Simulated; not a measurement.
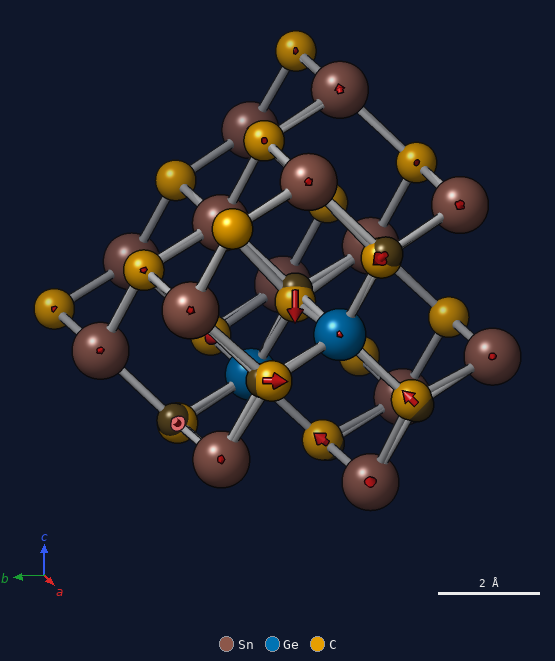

A relaxation of crystalline Sn28Ge4C32 (a generated structure, set up in P1). The starting structure is drawn faded, the final one solid; red arrows show the displacements, 3 times their true length.

Style: ball-and-stick. Shown: the atoms within 5.0 Å of the atom that moves most (axes of the cell of the calculation (origin shifted)), from a free direction.

Computed with DFT, PBEsol, PAW, plane waves. Settings: plane-wave cutoff 420 eV; k-point mesh 1 × 1 × 1; mesh shifted by (0.25, 0.25, 0.25); no spin polarisation; cell relaxed at fixed shape; force threshold 0.03 eV/Å; at most 80 steps.

Question: Atoms of which element are displaced furthest, and by how much?

Answer: Carbon: up to 0.24 Å, against 0.09 Å for tin.

Question: What happened in the run?

Answer: Over 4 geometry steps the energy falls by 39.1 meV per atom. Largest force component: 2.6 eV/Å at the start, 0.026 eV/Å at the end. The pressure goes from 1.08 to 0.01 GPa. The largest move relative to the cell is that of a C atom, 0.24 Å along −c. Largest moves by element: C 0.24 Å, Sn 0.09 Å, Ge 0.04 Å. The volume changes by −0.1 %, with a = b = c 9.955 → 9.952 Å (0.0 %). Some distances before and after: C–Ge 2.200 → 2.017 Å, C–Ge 2.171 → 2.031 Å, C–Ge 2.192 → 2.053 Å, C–Ge 2.126 → 1.998 Å. Bond angles that change, for instance: Ge–C–Ge 107.4° → 116.2°, Sn–C–Sn 111.1° → 102.4°, C–Sn–C 108.9° → 112.7°. The space group stays P1 (No. 1).

Cost: the run behind this (64 atoms in its input) took 14 s of wall time on one NVIDIA GB300 GPU, with 8 threads of Arm Neoverse V2. The command was `dft run in.yaml --threads 8 --pin off --max-ram 118750MiB --runs-dir r --events-out ev --progress --plain --backend cuda --devices 0,`. The host was shared, and the program was a development build.
